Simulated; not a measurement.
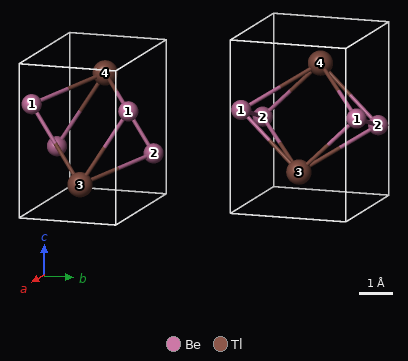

Two geometries of crystalline BeTl (built on the AuCd (B19)_51 type) (coarse preliminary run), drawn at one scale. One is the start of a relaxation, the other its converged end. A ball-and-stick model of the cell of the calculation, seen slightly off an axis.

Theory: DFT PBE, scalar-relativistic, plane waves, PAW. Settings: plane-wave cutoff 420 eV; k-point mesh 4 × 6 × 4; occupations gaussian; smearing width 0.1 eV; no spin polarisation; cell and atoms relaxed; force threshold 0.04 eV/Å; at most 70 steps.

> Which of the two is the end point?

The right one is the relaxed one. Case: AuCd (B19) type (Pmma, No. 51). The energy falls by 1.000 eV per cell of the calculation in 12 accepted moves (16 points after the start). The largest force component goes from 0.99 to 0.0032 eV/Å. The pressure goes from 3.59 to 0.11 GPa. The line search rejected the trial steps at points 10, 12 of the run. The SCF was repeated twice at an unchanged geometry on a basis and grid sized afresh for the cell, which shifted the energy by 18.5 meV per cell of the calculation at most. The largest moves relative to the cell, 0.71 Å, are those of Be1 and Be2. Be1 goes along −c. By element the largest moves are Be 0.71 Å, Tl 0.20 Å. The volume changes by +14.8 %, with a 4.776 → 4.083 Å (−14.5 %), b 3.160 → 3.772 Å (+19.4 %), c 4.876 → 5.485 Å (+12.5 %). Among the contacts that change: Be1–Tl3 2.909 → 4.114 Å, Be1–Be2 3.005 → 2.137 Å, Tl3–Tl3 3.160 → 3.772 Å, Be1–Tl3 (another image) 2.901 → 2.627 Å. Bond angles that change, for instance: Tl3–Be1–Tl3 66.0° → 91.8°, Be1–Tl3–Be1 66.0° → 91.8°, Tl4–Tl3–Tl4 105.0° → 79.4°. The space group stays Pmma (No. 51). Cost: 53 s on 1 thread of Arm Neoverse V2, on a shared host, peak memory 0.36 GiB.
